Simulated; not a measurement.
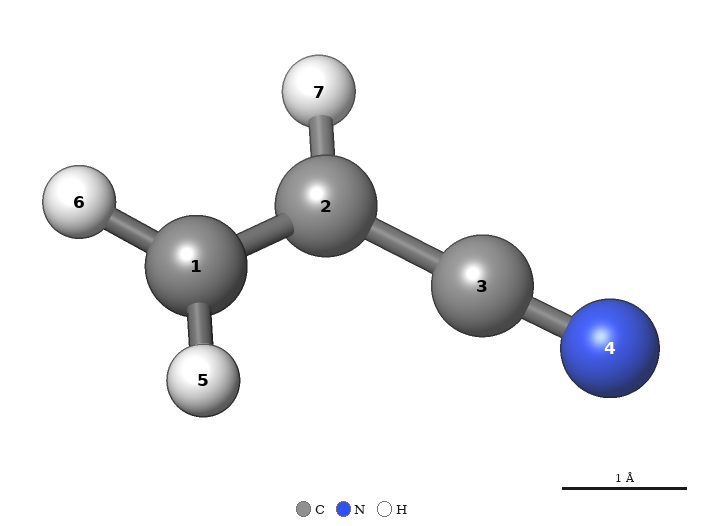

Computed geometry: PBE0-D4/def2-TZVP optimisation. No frequency run is at hand to confirm it as a minimum.

Estimate the angles C2–C1–H5, C2–C1–H6, H5–C1–H6, C1–C2–C3, C1–C2–H7, C3–C2–H7, C2–C3–N4.

```
   angle  degrees
C2–C1–H5    121.6
C2–C1–H6    120.6
H5–C1–H6    117.9
C1–C2–C3    122.7
C1–C2–H7    121.5
C3–C2–H7    115.8
C2–C3–N4    178.8
```

Cost: the PBE0-D4/def2-TZVP relaxation behind this (7 atoms in its input) took 1.7 s on 4 threads of Intel Xeon 6975P-C. The host was shared with other jobs. The program was a development build.
